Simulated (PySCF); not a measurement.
# Si$_{3}$H$_{6}$SClO$_{3}$: geometry relaxation (part 1 of 2)

- system: Si$_{3}$H$_{6}$SClO$_{3}$, multiplicity 2
- method: PBE0-D3(BJ)/def2-SVP geometry optimisation, gas phase (PySCF 2.14.0)

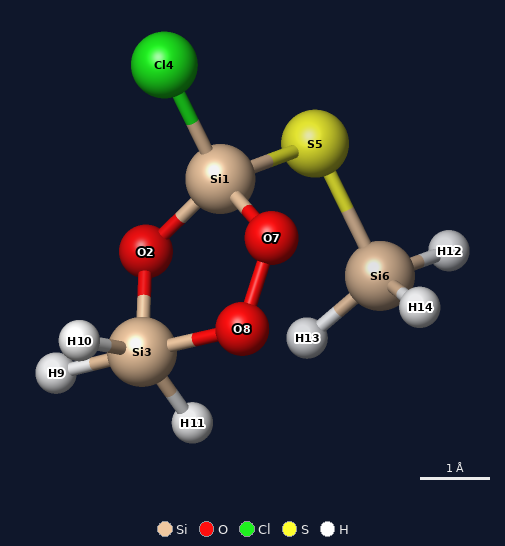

*The structure as given in the input (ball-and-stick view, seen at a tilt; atoms are numbered from 1 in the order of the input).*

Bond lengths as drawn: Cl–Si 2.00 Å, H–Si 1.46 to 1.54 Å, O–O 1.39 Å, O–Si 1.61 to 1.75 Å and S–Si 2.12 to 2.16 Å.

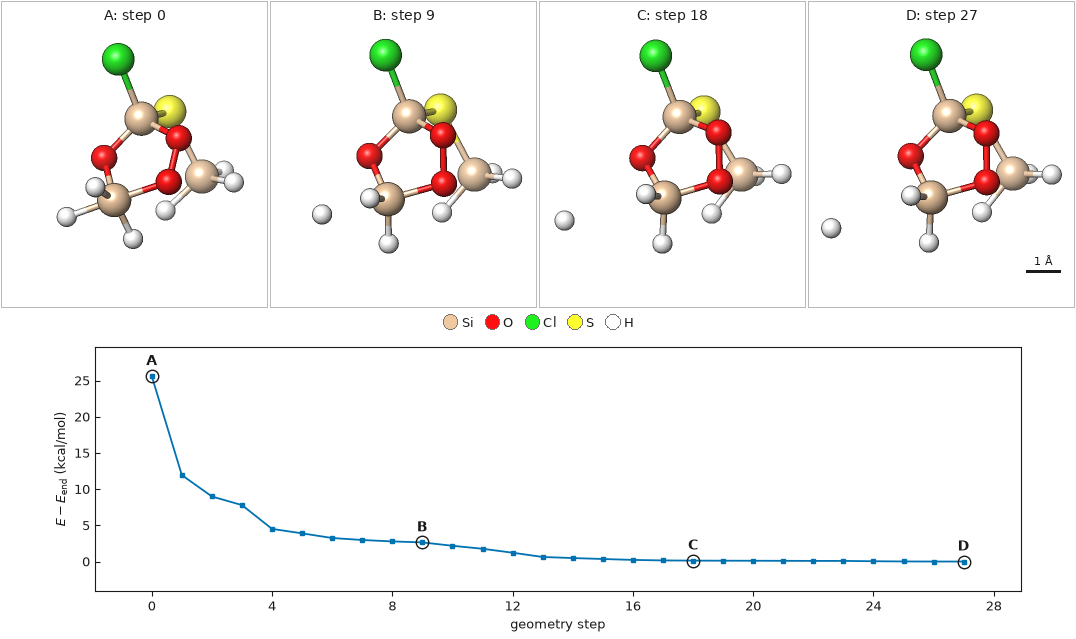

*Frames of the relaxation (ball-and-stick view, seen at an oblique angle) above the curves, on which the letters mark them (steps are counted from 0).*

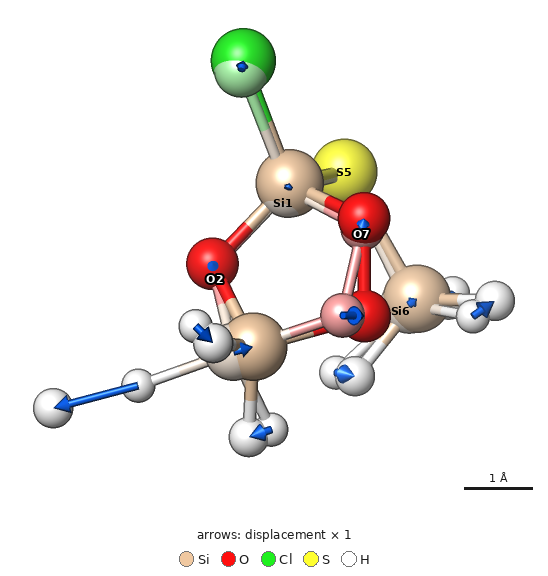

*Start (faint) and end (solid) with the displacements as blue arrows, at true length (ball-and-stick view, seen at an oblique angle). The two geometries are laid on each other by the best rigid fit.*

H9 moves most after the best rigid fit: 1.31 Å. Largest moves by element: H 1.31 Å, O 0.51 Å, Si 0.30 Å, Cl 0.17 Å, S 0.05 Å. Distances before and after: Si3–H9 1.541 → 3.130 Å, Si1–O7 1.631 → 1.706 Å, O7–O8 1.387 → 1.454 Å, Si1–O2 1.609 → 1.663 Å. Bonds break: Si3–H9 (1.54 → 3.13 Å). Among the angles that change: H10–Si3–H11 142.0° → 113.8°, O8–Si3–H10 95.0° → 113.1°, O8–Si3–H11 89.5° → 105.9°. The energy falls by 25.6 kcal/mol in 27 geometry steps. The largest force component goes from 2 to 0.013 eV/Å. (Atoms are counted from 1 in the order of the input.)

The input that produced these results follows, with the program's output.

Input
```
{"job": {"xc": "PBE0", "basis": "def2-SVP", "d3": "d3bj", "grid": 2, "kind": "geom", "shake": 0.01}, "charge": 0, "multiplicity": 2}
Si     0.060481     1.453877     0.386444
O     -1.002037     0.816032    -0.639509
Si    -1.898202    -0.465627    -0.007876
Cl    -0.358737     3.336866     0.914600
S      2.016666     1.343501    -0.432850
Si     2.275166    -0.803217    -0.525537
O     -0.076103     0.470445     1.680329
O     -0.907946    -0.609163     1.423061
H     -2.726022    -0.369180    -1.304365
H     -3.071675     0.086646     0.700966
H     -1.331845    -1.737639    -0.512225
H      3.649802    -0.883634    -1.012725
H      1.262988    -1.305023    -1.479783
H      2.100987    -1.348492     0.823878
```

The first line tells a small driver script what to run in PySCF; the rest is the geometry in Å.

Run as:
```bash
OMP_NUM_THREADS=1 python <driver script> task.json out
```

Log
```
step   0  E = -1954.56691192  max force = 0.039524
step   1  E = -1954.58868160  max force = 0.026898
step   2  E = -1954.59339350  max force = 0.026340
step   3  E = -1954.59528776  max force = 0.013955
step   4  E = -1954.60053033  max force = 0.007254
step   5  E = -1954.60150411  max force = 0.005896
step   6  E = -1954.60253338  max force = 0.003865
step   7  E = -1954.60297108  max force = 0.002824
step   8  E = -1954.60328273  max force = 0.002731
step   9  E = -1954.60349887  max force = 0.003564
step  10  E = -1954.60424278  max force = 0.008946
step  11  E = -1954.60490119  max force = 0.011060
step  12  E = -1954.60576783  max force = 0.007588
step  13  E = -1954.60670824  max force = 0.001569
step  14  E = -1954.60694220  max force = 0.002569
step  15  E = -1954.60715101  max force = 0.003078
step  16  E = -1954.60735299  max force = 0.002281
step  17  E = -1954.60746598  max force = 0.001240
step  18  E = -1954.60750939  max force = 0.000661
step  19  E = -1954.60752732  max force = 0.000449
step  20  E = -1954.60753820  max force = 0.000573
step  21  E = -1954.60755151  max force = 0.000642
step  22  E = -1954.60757330  max force = 0.001369
step  23  E = -1954.60757076  max force = 0.002086
step  24  E = -1954.60764466  max force = 0.001067
step  25  E = -1954.60769115  max force = 0.000566
step  26  E = -1954.60770968  max force = 0.000415
step  27  E = -1954.60771535  max force = 0.000262
optimisation converged
```

Trajectory as extended XYZ (Å, eV, eV/Å), 28 frames, from step=0 to step=27
```
14
Properties=species:S:1:pos:R:3:forces:R:3 step=0 energy=-53186.47474
Si    0.0605    1.4539    0.3864    2.0324   0.9309  -1.3264
O    -1.0020    0.8160   -0.6395   -0.9126  -0.1172  -0.7661
Si   -1.8982   -0.4656   -0.0079    1.8745   0.6983   0.2569
Cl   -0.3587    3.3369    0.9146   -0.1283   0.7883   0.1710
S     2.0167    1.3435   -0.4329   -0.0179   0.4508   0.1743
Si    2.2752   -0.8032   -0.5255   -0.4784   0.8628   0.0499
O    -0.0761    0.4704    1.6803   -0.2317  -0.3144   1.7060
O    -0.9080   -0.6092    1.4231    0.1287  -1.2244   0.9874
H    -2.7260   -0.3692   -1.3044   -1.1179  -0.1214  -0.8767
H    -3.0717    0.0867    0.7010   -0.8880  -0.2134  -0.0058
H    -1.3318   -1.7376   -0.5122   -0.6636  -0.7210  -0.3172
H     3.6498   -0.8836   -1.0127    0.4610  -0.2999  -0.2244
H     1.2630   -1.3050   -1.4798   -0.0485  -0.3545  -0.1311
H     2.1010   -1.3485    0.8239   -0.0097  -0.3651   0.3024
14
Properties=species:S:1:pos:R:3:forces:R:3 step=1 energy=-53187.06713
Si    0.1336    1.4706    0.3596   -0.0193  -0.1026  -0.1033
O    -1.0001    0.8070   -0.6449   -0.0477   0.1152  -0.0875
Si   -1.8950   -0.4774   -0.0224    1.3831   0.3113   0.6802
Cl   -0.3174    3.3874    0.8822    0.0238  -0.0186  -0.0436
S     2.0909    1.4319   -0.4118   -0.0437   0.0583   0.0524
Si    2.3201   -0.7243   -0.4929   -0.0443   0.0796  -0.0143
O    -0.0693    0.4623    1.7025   -0.0867   0.3142   0.2200
O    -0.8905   -0.6515    1.4446   -0.0558  -0.3894  -0.1812
H    -2.8830   -0.3391   -1.3335   -0.4893   0.0237  -0.1533
H    -3.1474   -0.0379    0.6915   -0.2888  -0.1533  -0.3065
H    -1.5350   -1.8198   -0.5724   -0.4056  -0.1097  -0.0646
H     3.7073   -0.8975   -0.9891    0.0712  -0.0652  -0.0449
H     1.3362   -1.3026   -1.4517   -0.0038  -0.0290  -0.0039
H     2.1428   -1.3236    0.8525    0.0068  -0.0345   0.0507
14
Properties=species:S:1:pos:R:3:forces:R:3 step=2 energy=-53187.19534
Si    0.1352    1.4708    0.3561    0.0326  -0.1064   0.0790
O    -1.0006    0.8123   -0.6470   -0.1954  -0.0678  -0.1369
Si   -1.8743   -0.4800   -0.0112    1.3545   0.2318   0.9444
Cl   -0.3170    3.3913    0.8597    0.0181  -0.0060  -0.0165
S     2.0943    1.4377   -0.4077   -0.0003  -0.0003  -0.0034
Si    2.3408   -0.7196   -0.4719   -0.0002   0.0197   0.0248
O    -0.0697    0.4691    1.7061   -0.0062   0.4261   0.1611
O    -0.8319   -0.6855    1.4202   -0.3500  -0.4349  -0.5802
H    -2.9495   -0.3012   -1.2839   -0.4627   0.0634  -0.2444
H    -3.1638   -0.0617    0.6540   -0.1498  -0.1108  -0.2620
H    -1.6283   -1.8125   -0.6451   -0.2469   0.0018   0.0479
H     3.7205   -0.9056   -0.9984   -0.0085  -0.0144  -0.0123
H     1.3419   -1.3210   -1.4019   -0.0027  -0.0034   0.0002
H     2.1959   -1.3087    0.8854    0.0177   0.0011  -0.0017
14
Properties=species:S:1:pos:R:3:forces:R:3 step=3 energy=-53187.24689
Si    0.1257    1.4472    0.3468    0.2268   0.3500  -0.2831
O    -1.0234    0.8337   -0.6757    0.1002  -0.0537   0.0551
Si   -1.7729   -0.4857    0.0249   -0.4429  -0.5210  -0.7176
Cl   -0.3191    3.3699    0.8357   -0.0135  -0.0417   0.1334
S     2.0897    1.4443   -0.4016    0.0235  -0.1461  -0.0189
Si    2.4087   -0.7074   -0.3783    0.0557  -0.1917  -0.0143
O    -0.1143    0.4351    1.6843    0.0698   0.0473   0.3778
O    -0.5862   -0.8430    1.2049   -0.2050   0.1669   0.0842
H    -3.2125   -0.1522   -1.0677   -0.3489   0.1863  -0.3340
H    -3.1779   -0.0735    0.4016    0.1892   0.0651   0.5662
H    -1.9276   -1.7296   -0.7702    0.4009  -0.0871   0.1372
H     3.7184   -0.9273   -1.0671   -0.1009   0.1062   0.0656
H     1.3285   -1.4007   -1.1423    0.0281   0.0607   0.0145
H     2.4562   -1.2254    1.0191    0.0171   0.0589  -0.0661
14
Properties=species:S:1:pos:R:3:forces:R:3 step=4 energy=-53187.38955
Si    0.1348    1.4756    0.3377    0.1077   0.0481   0.0315
O    -1.0092    0.8506   -0.6852   -0.2550  -0.0914  -0.0511
Si   -1.8103   -0.4667   -0.0238    0.3096  -0.3730   0.2030
Cl   -0.2958    3.4010    0.8321    0.0044  -0.0212   0.0433
S     2.1047    1.4289   -0.3964   -0.0129  -0.0551  -0.0363
Si    2.3826   -0.7270   -0.3962   -0.0039  -0.0698   0.0260
O    -0.1208    0.4823    1.6893   -0.0684   0.1583   0.1659
O    -0.6825   -0.7677    1.2586   -0.0747  -0.0363  -0.2356
H    -3.1795   -0.1759   -1.1696   -0.2137   0.1228  -0.1770
H    -3.1569   -0.1875    0.6006    0.1023   0.1931   0.0022
H    -1.7810   -1.7507   -0.7753    0.1144   0.0476   0.0334
H     3.7177   -0.9306   -1.0267   -0.0268   0.0389   0.0125
H     1.3272   -1.3822   -1.2216    0.0001   0.0183   0.0026
H     2.3621   -1.2646    0.9909    0.0170   0.0196  -0.0204
14
Properties=species:S:1:pos:R:3:forces:R:3 step=5 energy=-53187.41604
Si    0.1241    1.4799    0.3426    0.0308   0.0300  -0.0028
O    -1.0187    0.8544   -0.6851   -0.0322  -0.0580  -0.0967
Si   -1.7838   -0.4876   -0.0379    0.1083  -0.0537   0.3032
Cl   -0.3032    3.4017    0.8516    0.0090  -0.0227   0.0200
S     2.0910    1.4224   -0.3963    0.0033  -0.0405  -0.0259
Si    2.3678   -0.7337   -0.3866   -0.0048  -0.0162   0.0213
O    -0.1393    0.4911    1.6973   -0.0981   0.0869   0.1089
O    -0.6611   -0.7724    1.2476    0.0216  -0.0838  -0.2014
H    -3.1810   -0.1828   -1.1868   -0.1866   0.0955  -0.1547
H    -3.1105   -0.1375    0.5876    0.0313   0.0097  -0.0114
H    -1.7602   -1.7678   -0.7920    0.1146   0.0344   0.0483
H     3.6915   -0.9287   -1.0400   -0.0063   0.0127   0.0007
H     1.2992   -1.3921   -1.1911   -0.0003   0.0026  -0.0021
H     2.3773   -1.2613    1.0032    0.0095   0.0032  -0.0074
14
Properties=species:S:1:pos:R:3:forces:R:3 step=6 energy=-53187.44405
Si    0.1087    1.4967    0.3407   -0.0037   0.0579  -0.0421
O    -1.0316    0.8847   -0.7050    0.0560   0.0360  -0.0838
Si   -1.7358   -0.4915   -0.0671   -0.1987   0.0017   0.1281
Cl   -0.2989    3.4154    0.8695    0.0043  -0.0109   0.0012
S     2.0786    1.4034   -0.3842   -0.0047  -0.0311  -0.0027
Si    2.3450   -0.7545   -0.3498   -0.0171  -0.0031  -0.0079
O    -0.1986    0.5156    1.6949   -0.0302   0.0508   0.0595
O    -0.5740   -0.7754    1.1646    0.1302  -0.1007   0.0950
H    -3.2528   -0.1562   -1.1724   -0.0832   0.0520  -0.1315
H    -3.0547   -0.1689    0.5801    0.0370  -0.0415   0.0408
H    -1.6987   -1.7516   -0.8426    0.0688   0.0032  -0.0446
H     3.6446   -0.9506   -1.0489    0.0095  -0.0021   0.0014
H     1.2497   -1.4198   -1.1105    0.0275  -0.0077  -0.0126
H     2.4116   -1.2619    1.0451    0.0042  -0.0047  -0.0008
14
Properties=species:S:1:pos:R:3:forces:R:3 step=7 energy=-53187.45596
Si    0.0948    1.5117    0.3437   -0.0044   0.0274  -0.0037
O    -1.0402    0.8995   -0.7108    0.0455   0.0401  -0.0318
Si   -1.7192   -0.4877   -0.0674   -0.1452  -0.0203   0.1349
Cl   -0.2964    3.4365    0.8585    0.0069   0.0037  -0.0140
S     2.0704    1.3830   -0.3628   -0.0189  -0.0279   0.0122
Si    2.3338   -0.7767   -0.3474   -0.0075   0.0358  -0.0053
O    -0.2481    0.5541    1.7091    0.0157   0.0542  -0.0062
O    -0.5473   -0.7529    1.1609    0.1284  -0.0762   0.0894
H    -3.2762   -0.1504   -1.1847   -0.0482   0.0276  -0.1208
H    -3.0328   -0.2024    0.5993    0.0168  -0.0374   0.0093
H    -1.6377   -1.7355   -0.8577   -0.0037   0.0000  -0.0600
H     3.6448   -0.9536   -1.0302    0.0131  -0.0070   0.0009
H     1.2584   -1.4383   -1.1372    0.0044  -0.0118  -0.0100
H     2.3887   -1.3019    1.0409   -0.0029  -0.0082   0.0050
14
Properties=species:S:1:pos:R:3:forces:R:3 step=8 energy=-53187.46444
Si    0.0829    1.5320    0.3496   -0.0347  -0.0197   0.0050
O    -1.0471    0.9112   -0.7076   -0.0149   0.0277   0.0239
Si   -1.6988   -0.4888   -0.0567    0.0478  -0.0021   0.1404
Cl   -0.2889    3.4674    0.8348    0.0026   0.0087  -0.0207
S     2.0618    1.3631   -0.3368   -0.0020  -0.0026   0.0132
Si    2.3132   -0.7978   -0.3468    0.0083   0.0388   0.0098
O    -0.2917    0.6021    1.7273    0.0567  -0.0073  -0.0516
O    -0.5098   -0.7229    1.1708    0.0264  -0.0175   0.0260
H    -3.2874   -0.1538   -1.2131   -0.0400   0.0168  -0.1252
H    -3.0134   -0.2564    0.6177    0.0082  -0.0191  -0.0023
H    -1.5728   -1.7125   -0.8798   -0.0511  -0.0053  -0.0205
H     3.6440   -0.9607   -0.9955    0.0060  -0.0065  -0.0015
H     1.2658   -1.4488   -1.1820   -0.0110  -0.0038   0.0028
H     2.3352   -1.3486    1.0323   -0.0024  -0.0081   0.0009
14
Properties=species:S:1:pos:R:3:forces:R:3 step=9 energy=-53187.47032
Si    0.0784    1.5344    0.3509   -0.0253  -0.0441   0.0254
O    -1.0539    0.9112   -0.7017   -0.0294   0.0031   0.0474
Si   -1.7014   -0.4895   -0.0458    0.1533  -0.0234   0.1833
Cl   -0.2861    3.4745    0.8215   -0.0018   0.0073  -0.0122
S     2.0566    1.3572   -0.3343    0.0150   0.0136   0.0044
Si    2.3149   -0.8018   -0.3442    0.0141   0.0177   0.0037
O    -0.2943    0.6113    1.7342    0.0411  -0.0401  -0.0720
O    -0.5080   -0.7202    1.1854   -0.0435   0.0594  -0.0676
H    -3.2841   -0.1426   -1.2511   -0.0507   0.0142  -0.1285
H    -3.0185   -0.2699    0.6222    0.0060  -0.0057  -0.0021
H    -1.5703   -1.7046   -0.8826   -0.0546  -0.0020   0.0044
H     3.6504   -0.9590   -0.9864   -0.0060  -0.0022   0.0022
H     1.2758   -1.4577   -1.1868   -0.0129   0.0031   0.0103
H     2.3337   -1.3578    1.0330   -0.0053  -0.0011   0.0012
14
Properties=species:S:1:pos:R:3:forces:R:3 step=10 energy=-53187.49057
Si    0.0625    1.5411    0.3525   -0.0076  -0.0872   0.0331
O    -1.0834    0.9115   -0.6788   -0.0622  -0.0653   0.0791
Si   -1.7026   -0.4990   -0.0077    0.4600  -0.0409   0.1733
Cl   -0.2777    3.4943    0.7792   -0.0199   0.0129   0.0209
S     2.0375    1.3379   -0.3315    0.0565   0.0806  -0.0196
Si    2.3182   -0.8133   -0.3159    0.0208  -0.0810  -0.0108
O    -0.3036    0.6360    1.7495    0.0330  -0.1706  -0.0691
O    -0.4769   -0.7149    1.2117   -0.2818   0.2515  -0.2488
H    -3.2714   -0.0844   -1.4324   -0.0889   0.0140  -0.1417
H    -3.0246   -0.3217    0.6366   -0.0424   0.0376   0.0662
H    -1.5805   -1.6777   -0.9009   -0.0179  -0.0076   0.0873
H     3.6580   -0.9622   -0.9559   -0.0361   0.0122   0.0119
H     1.2907   -1.4946   -1.1550   -0.0050   0.0195   0.0201
H     2.3468   -1.3676    1.0626   -0.0084   0.0243  -0.0019
14
Properties=species:S:1:pos:R:3:forces:R:3 step=11 energy=-53187.50848
Si    0.0508    1.5366    0.3524    0.0392  -0.0911   0.0557
O    -1.1068    0.8995   -0.6572   -0.0471  -0.1179   0.0942
Si   -1.7136   -0.5097    0.0304    0.5687  -0.0704   0.1471
Cl   -0.2821    3.4965    0.7501   -0.0284   0.0129   0.0474
S     2.0219    1.3292   -0.3407    0.0706   0.1131  -0.0423
Si    2.3244   -0.8154   -0.2894    0.0289  -0.1447  -0.0183
O    -0.2918    0.6401    1.7616   -0.0068  -0.2224  -0.0592
O    -0.4766   -0.7215    1.2459   -0.3873   0.3680  -0.3656
H    -3.2088   -0.0203   -1.6593   -0.1072   0.0094  -0.1190
H    -3.0401   -0.3320    0.6522   -0.0898   0.0567   0.0901
H    -1.6137   -1.6777   -0.8825    0.0239  -0.0032   0.1357
H     3.6609   -0.9639   -0.9387   -0.0518   0.0192   0.0181
H     1.2969   -1.5240   -1.1067    0.0007   0.0292   0.0202
H     2.3719   -1.3519    1.0963   -0.0136   0.0412  -0.0042
```

The PBE0-D3(BJ)/def2-SVP geometry optimisation behind this (14 atoms in its input) took 16 min of wall time on one thread of Arm Neoverse V1, with a peak memory of 0.96 GiB. The host was shared, so the time is rough.
